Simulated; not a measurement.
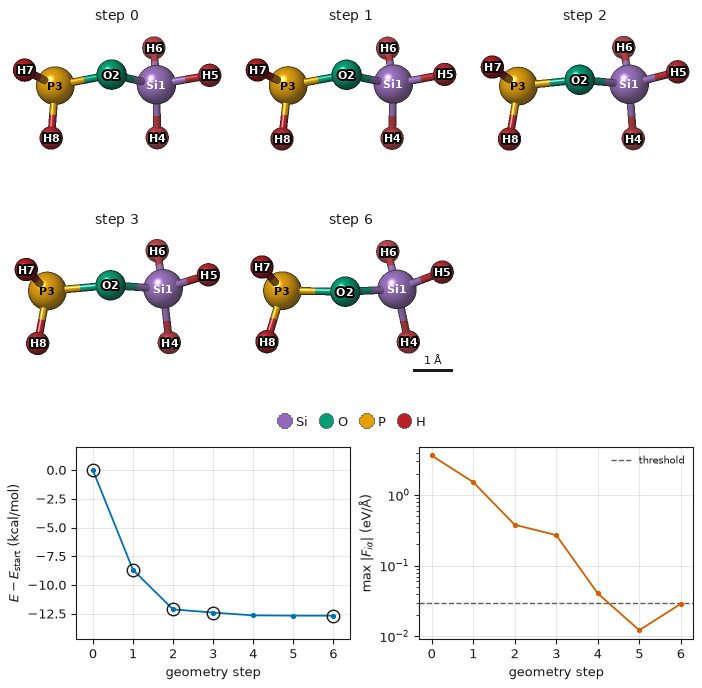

Frames of a relaxation of SiPH5O (coarse preliminary run), marked on the history of the run. The picture is a ball-and-stick view, seen at a tilt.

The start comes from a force field.

Method: RKS PBE-D4/def2-SVP. Settings: force threshold 0.03 eV/Å; at most 200 steps.

> What happens along the run?

H8 moves most after the best rigid fit: 0.51 Å. Largest moves by element: H 0.51 Å, O 0.36 Å, Si 0.19 Å, P 0.18 Å. Near-neighbour distances that change, for instance: Si1–P3 2.647 → 3.009 Å, Si1–O2 1.596 → 1.689 Å, O2–P3 1.610 → 1.689 Å, Si1–H4 1.440 → 1.507 Å. Among the angles between lasting bonds that change: Si1–O2–P3 111.3° → 125.9°, H5–Si1–H6 105.0° → 110.3°, O2–Si1–H5 110.8° → 106.4°. Among other motions, torsion angles change about O2–P3 by about 25°, Si1–O2 by about 20°. Over 6 geometry steps the energy falls by 12.7 kcal/mol. The largest force component goes from 3.6 to 0.029 eV/Å. The run took 6.5 s on 2 threads of AMD EPYC 7B13, with other jobs on the host. From step 0 to 1: H8 moves most (0.10 Å), energy −8.68 kcal/mol. From step 1 to 2: H4 moves most (0.20 Å), energy −3.45 kcal/mol. From step 2 to 3: O2 moves most (0.13 Å), energy −0.28 kcal/mol. From step 3 to 6: O2 moves most (0.18 Å), energy −0.27 kcal/mol.

```tsv
step	E − E(0), kcal/mol	largest force component, eV/Å
0	0.00	3.6303
1	-8.68	1.5244
2	-12.12	0.3794
3	-12.40	0.2705
4	-12.64	0.0405
5	-12.67	0.0122
6	-12.67	0.0288
```
